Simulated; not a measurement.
# A hypothetical structure for DyTi, part 2 of 2

This structure for DyTi is made up. Its elements were placed in a known structure type with a cell scaled to their sizes. What cell does the guess relax to, and how far off was it?

DFT, PBEsol, plane-wave PAW, default files, scalar-relativistic, ferromagnetic start, cell and ions relaxed at zero pressure (the session's first sound run).

So far: The structure; Relaxation of the guess.

In doubt: a part-filled 4f shell, where there is one, can sit in one of many states, so energies may not be the lowest and differences between runs may mislead; derivatives with an open 4f shell can jump between states, which bears on forces and vibrations.

## Step 2: Relaxation of the guess (continued)

Site moment by atom:

| atom | site moment (μB) |
| --- | --- |
| Dy1 | 4.77 |
| Dy2 | 4.77 |
| Ti3 | -0.06 |
| Ti4 | -0.06 |

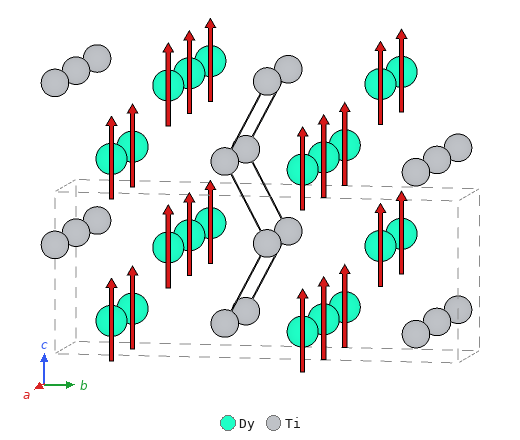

Site moment as arrows, the longest 4.77 μB. Up and down stand for the sign. Arrows give size and sign along the axis of quantisation, drawn up and down the page. 2×1×2 conventional cells are drawn. Some periodic images of atoms are drawn too.

Shortest distances by pair of elements, guess and relaxed (not always the same contact):

| pair | guess (Å) | relaxed (Å) |
| --- | --- | --- |
| Ti–Ti | 2.561 | 2.693 |
| Dy–Ti | 3.046 | 3.066 |
| Dy–Dy | 3.719 | 3.150 |

The relaxation ends with a largest force component of 0.0065 eV/Å and a pressure of -0.02 GPa.

## Step 3: Electronic structure of the relaxed cell

With the geometry fixed, one more self-consistent run, with a narrower smearing and the mesh shown in its input, gives the bands, and its pressure, and its forces where symmetry allows any, show how far the geometry depends on these settings.

This step: DFT, PBEsol, plane-wave PAW, default files, scalar-relativistic, ferromagnetic start, bands and density of states at the relaxed cell.

input.yaml

```yaml
crystal:
  lattice:
    - [1.5747884056, -6.0003092279, 0.0]
    - [1.5747884056, 6.0003092279, 0.0]
    - [0.0, 0.0, 4.757888322]
  atoms:
    - { symbol: Dy, position: [0.3334099389, 0.6665900611, 0.75], spin: 4.8 }
    - { symbol: Dy, position: [0.6665900611, 0.3334099389, 0.25], spin: 4.8 }
    - { symbol: Ti, position: [0.0525785534, 0.9474214466, 0.75] }
    - { symbol: Ti, position: [0.9474214466, 0.0525785534, 0.25] }
magnetization:
  spin_polarized: true
kpoints:
  mp_grid: { grid: [10, 10, 8] }
  band_path:
    path:
      - [[0.0, 0.0, 0.0], [0.26722016, 0.26722016, 0.0], [0.0, 0.5, 0.0], [0.0, 0.5, 0.5], [0.26722016, 0.26722016, 0.5], [0.0, 0.0, 0.5], [0.0, 0.0, 0.0], [-0.5, 0.5, 0.0], [-0.26722016, 0.73277984, 0.0], [-0.26722016, 0.73277984, 0.5], [-0.5, 0.5, 0.5], [-0.5, 0.5, 0.0]]
      - [[0.0, 0.0, 0.5], [-0.5, 0.5, 0.5]]
    npoints: 6
scf:
  occupations: { method: fermi_dirac, width: 0.03 }
  n_extra_bands: 13
hamiltonian:
  xc: pbesol
  pseudopotentials: { kind: paw }
output:
  forces: true
  stress: true
  write_bands: true
  dos: { projected: true }
  write_density: true
  write_potential: true
  elf: true
  volumetric_format: npy
```

Started as:

```console
$ dft run input.yaml --threads 4 --pin off --max-ram 10240MiB --backend cpu --events-out ev --progress --plain --runs-dir out
```

Numbers of over 12 decimals in the logs are rounded to 6 here.

Output:

```text
Dy: projections on atomic orbitals take those of the free atom [Kr 4d10] 4f10 5s2 5p6 5d0 6s2, of charge +0.00 (hamiltonian.pseudopotentials.projection_atoms); the dataset's partial waves leave at most 3.1e-4 of an orbital's norm unspanned inside its sphere
[...]
Crystal: 4 atoms, lattice volume = 89.917 Å³
Basis set: ecut = 420 eV, 1759 PW (Γ), exchange–correlation on 90×90×64 points (8 copies of the dense FFT grid, shifted against one another)
Bands: 45, of which v1, the nominal top of the filled ones, is band 32 counted from 1 (31 counted from 0)
Symmetry: 8 space group operations
[...]
k-points: 155 of 800
[...]
Starting moments: Σ|m| = 9.6 μB on 2 of 4 sites
[...]
SCF iter   1: F=—  HF=-25947.554369 eV  |F-HF|=—  |Δ(HF+E_count)|=         —  Δρ=4.04e-2 (↑2.03e-2 ↓4.04e-2)  dr2=4.56e0  dr2_m=1.45e-1  M=9.411 μB ∫|m|=9.505 μB  β_m=0.30  ethr=3.10e-3  ⟨swp⟩=6.1  Hψ=53185  notcnv=0
[...]
SCF iter  20: F=-25939.641632 eV  HF=-25939.641632 eV  |F-HF|=4.73e-9  |Δ(HF+E_count)|=   7.56e-9  Δρ=2.66e-6 (↑6.78e-7 ↓2.66e-6)  dr2=4.59e-9  dr2_m=1.65e-9  M=9.428 μB ∫|m|=9.859 μB  ethr=2.77e-11  ⟨swp⟩=14.0  Hψ=101404  notcnv=0
SCF 1 converged in 20 iterations: F = -25939.641632 eV  dr2 = 4.59e-9
[...]
Symmetry: 4 space group operations
k-points: 260 of 800
SCF iter   1: F=—  HF=-25947.554301 eV  |F-HF|=—  |Δ(HF+E_count)|=         —  Δρ=4.04e-2 (↑2.03e-2 ↓4.04e-2)  dr2=4.56e0  dr2_m=1.45e-1  M=9.411 μB ∫|m|=9.505 μB  β_m=0.30  ethr=3.10e-3  ⟨swp⟩=6.1  Hψ=89668  notcnv=0
[...]
SCF iter   7: F=—  HF=-25939.252703 eV  |F-HF|=—  |Δ(HF+E_count)|=         —  Δρ=1.43e-2 (↑2.61e-4 ↓1.43e-2)  dr2=3.88e-2  dr2_m=4.23e-2  M=9.439 μB ∫|m|=9.794 μB  β_m=0.86  ethr=1.75e-6  ⟨swp⟩=2.0  Hψ=39669  notcnv=0  defer=694
[...]
iteration 7: the lowest order of the open f orbitals that was found in this iteration's bands is taken; the next order that was found lies 64 meV over it there
SCF iter   8: F=—  HF=-25939.634014 eV  |F-HF|=—  |Δ(HF+E_count)|=         —  Δρ=9.75e-3 (↑2.08e-3 ↓9.75e-3)  dr2=9.92e-2  dr2_m=1.37e-2  M=9.572 μB ∫|m|=9.944 μB  β_m=0.86  ethr=1.75e-6  ⟨swp⟩=4.2  Hψ=66965  notcnv=0  defer=708
[...]
SCF iter  35: F=-25939.645610 eV  HF=-25939.645610 eV  |F-HF|=2.10e-9  |Δ(HF+E_count)|=   2.45e-9  Δρ=2.07e-6 (↑4.27e-7 ↓2.07e-6)  dr2=3.03e-9  dr2_m=1.26e-9  M=9.433 μB ∫|m|=9.843 μB  ethr=4.02e-12  ⟨swp⟩=12.3  Hψ=157414  notcnv=0
SCF 2 converged in 35 iterations: F = -25939.645610 eV  dr2 = 3.03e-9
[...]
SCF iter   5: F=-25939.645610 eV  HF=-25939.645610 eV  |F-HF|=1.78e-8  |Δ(HF+E_count)|=   3.92e-8  Δρ=4.14e-6 (↑9.55e-7 ↓4.14e-6)  dr2=1.66e-8  dr2_m=2.71e-9  M=9.433 μB ∫|m|=9.843 μB  ethr=1.56e-10  ⟨swp⟩=2.1  Hψ=64278  notcnv=0
an SCF along what the orbitals of the run's state read of its open shells (or to have them read: on a GPU, or by another smearing), with 4 of the crystal's symmetry operations given up (260 k-points in place of 155), reached no lower state that the run goes on to. This is no proof of a minimum
NSCF: frozen V_eff on 74 k-points
SCF converged after 35 iterations
Magnetization: 9.4333 μB (36.7166 up, 27.2834 down)
Absolute magnetization: 9.8424 μB (∫|ρ↑−ρ↓|, with the PAW one-centre terms)
[...]
Per-site moments (μB) at R_I (Å): [(4.771711, 1.264546), (4.771711, 1.264546), (-0.073534, 1.110835), (-0.073534, 1.110835)]
Free energy (F): -25939.645610 eV
[...]
Internal energy: -25939.595695 eV  (E = F + TS)
E sigma→0 (E₀):  -25939.620652 eV
Entropy (-TS):   -0.049915 eV (-12.479 meV/atom)
Fermi energy:    13.729003 eV
[...]
--- Forces (eV/Å), atoms counted from 1 ---
  atom   1  Dy     0.04843141     0.06287482     0.00000000
  atom   2  Dy    -0.04843141    -0.06287482    -0.00000000
  atom   3  Ti     0.00235543     0.00199729     0.00000000
  atom   4  Ti    -0.00235543    -0.00199729    -0.00000000
  max |Σ_I F_I| component: 1.39e-17 eV/Å
--- Stress (GPa, compression-positive) ---
       -0.347132      -0.077785       0.000000
       -0.077770       0.140679      -0.000000
        0.000000      -0.000000       0.020613
  P = ⅓ Tr σ = -0.0619 GPa (-0.619 kbar)
--- Band table (eV; the first three rows and the last of 520) ---
  k-point 0 ↑: bands = [... 28 lower, 10.7564, 10.8791, 10.8793, 11.4386, 11.9662, 12.2354, 13.2158, 13.2522, ... 9 higher]
  k-point 1 ↑: bands = [... 28 lower, 10.7570, 10.8803, 10.8810, 11.4544, 11.8165, 12.1324, 13.1529, 13.3557, ... 9 higher]
  k-point 2 ↑: bands = [... 28 lower, 10.7575, 10.8844, 10.8858, 11.3997, 11.5536, 11.8536, 13.1737, 13.5892, ... 9 higher]
  k-point 259 ↓: bands = [... 28 lower, 13.9103, 13.9103, 14.2493, 14.2493, 14.3194, 14.3194, 14.3838, 14.3838, ... 9 higher]
```

It took 4 min on 4 threads of Intel Xeon 6975P-C (Granite Rapids), shared host; peak memory 5 GiB; 15 min of CPU time.

Numbers from this step:

```
free energy             : -25939.6456 eV
energy at zero smearing : -25939.6207 eV
smearing term TS        : 0.04991 eV
Fermi energy            : 13.73 eV
magnetization           : 9.433 μB
absolute magnetization  : 9.842 μB
site moments            : 4.772, 4.772, -0.07353, -0.07353 μB
symmetry operations     : 4
pressure                : -0.06195 GPa
```

From bands.tsv, the bands that come nearest the Fermi level along the path, at its corners, in eV from the Fermi level:

```
point  band_34_up  band_35_up  band_36_up  band_37_up  band_26_dn  band_27_dn  band_28_dn  band_29_dn
    Γ       -0.51       -0.48        0.15        0.28       -0.04        0.02        0.14        0.40
    X       -0.99       -0.90       -0.58       -0.33       -0.06       -0.03        0.03        0.09
    S       -1.14       -0.84       -0.51       -0.39       -0.05       -0.04        0.00        0.08
    R       -0.74       -0.74        0.17        0.17       -0.03       -0.03        0.28        0.28
    A       -0.80       -0.80        0.22        0.22       -0.03       -0.03        0.23        0.23
    Z       -0.09       -0.09        0.55        0.55       -0.02       -0.02        0.31        0.31
    Γ       -0.51       -0.48        0.15        0.28       -0.04        0.02        0.14        0.40
    Y       -0.96        0.02        0.19        0.61        0.02        0.04        0.23        0.43
   X1       -0.99       -0.90       -0.58       -0.33       -0.06       -0.03        0.03        0.09
   A1       -0.80       -0.80        0.22        0.22       -0.03       -0.03        0.23        0.23
    T       -0.45       -0.45       -0.14       -0.14       -0.01       -0.01        0.18        0.18
    Y       -0.96        0.02        0.19        0.61        0.02        0.04        0.23        0.43
    Z       -0.09       -0.09        0.55        0.55       -0.02       -0.02        0.31        0.31
    T       -0.45       -0.45       -0.14       -0.14       -0.01       -0.01        0.18        0.18
```

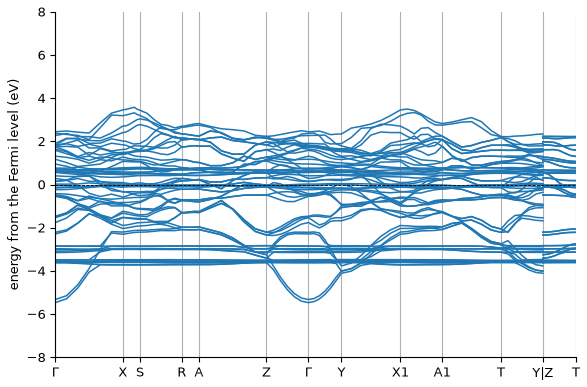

Bands along the path. 32 bands lie wholly below the window drawn.

Force by atom:

| atom | x (eV/Å) | y (eV/Å) | z (eV/Å) | size |
| --- | --- | --- | --- | --- |
| Dy1 | 0.0484 | 0.0629 | 0.0000 | 0.0794 |
| Dy2 | -0.0484 | -0.0629 | 0.0000 | 0.0794 |
| Ti3 | 0.0024 | 0.0020 | 0.0000 | 0.0031 |
| Ti4 | -0.0024 | -0.0020 | 0.0000 | 0.0031 |

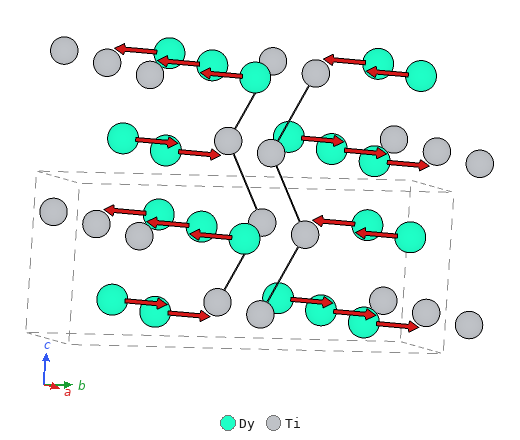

Force as arrows, the longest 0.0794 eV/Å. 2×1×2 conventional cells are drawn. Some periodic images of atoms are drawn too.

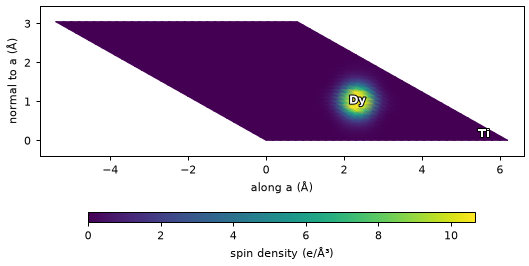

Spin density in the ab plane of the cell as run, not the conventional one, at fractional z = 0.250, with atoms of Dy and Ti within 0.2 Å of it.

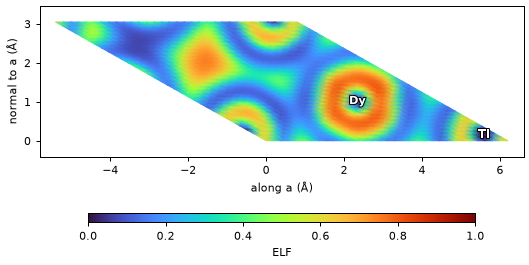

ELF in the ab plane of the cell as run, not the conventional one, at fractional z = 0.250, with atoms of Dy and Ti within 0.2 Å of it. It is the smooth field of the valence electrons, not physical close to the nuclei.

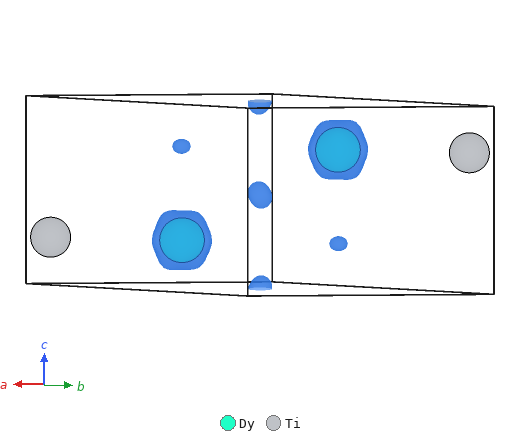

Surface of ELF = 0.73. Drawn on the cell as run, not the conventional one.

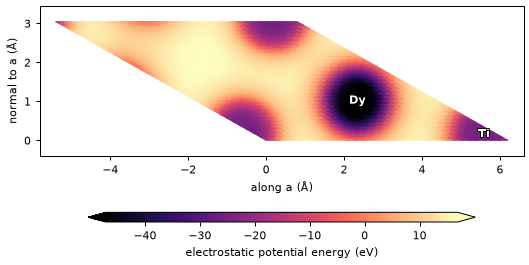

Electrostatic potential energy in the ab plane of the cell as run, not the conventional one, at fractional z = 0.250, with atoms of Dy and Ti within 0.2 Å of it. With pseudopotentials it is smooth inside the atoms' cores, unlike the true potential.

## Step 4: Summary of results

| Item | Value |
| --- | --- |
| space group, relaxed | Cmcm |
| conventional cell | a = 3.150, b = 12.001, c = 4.758 Å; α = 90.0°, β = 90.0°, γ = 90.0° |
| volume per atom | 22.48 Å³ (guess 23.37) |
| total moment | 9.41 μB in the cell of 4 atoms |

In words: DyTi relaxes to Cmcm with a = 3.150, b = 12.001 and c = 4.758 Å. The guessed volume was 4 % too large. The space group Cmcm was held in the relaxation, so the end point is a stationary structure within it and may be a saddle against distortions or other arrangements. The input starts from parallel moments, and no other start was typed. The f shell may be open and has no Hubbard U, so its place in energy and the volume are uncertain. The electronic state may lie above the lowest one. Bands cross the Fermi level, so it is a metal or semimetal at this level. On the 10×10×8 mesh with the narrower smearing (relaxed on 7×7×7) the largest force component is 0.063 eV/Å and the largest stress component is 0.347 GPa, against the relaxation's thresholds of 0.015 eV/Å and 0.05 GPa. The cutoff wasn't tested. A vector of the cell changed its length by 17 %, more than the volume shows. Spin-orbit coupling is left out, which can matter for elements this heavy. No dispersion term is used, so weakly bound directions may come out too long. Nothing here tests whether the compound is stable against decomposition.

[Logs are printed without paths, hosts, clocks, repeated set-up lines and the standing remarks that a program may print on its own settings, such as how far it seeks lower states.]

[Hosts, paths, dates, database ids (printed as entryN), source tags and the programs' standing remarks are cut or masked in the printed files.]
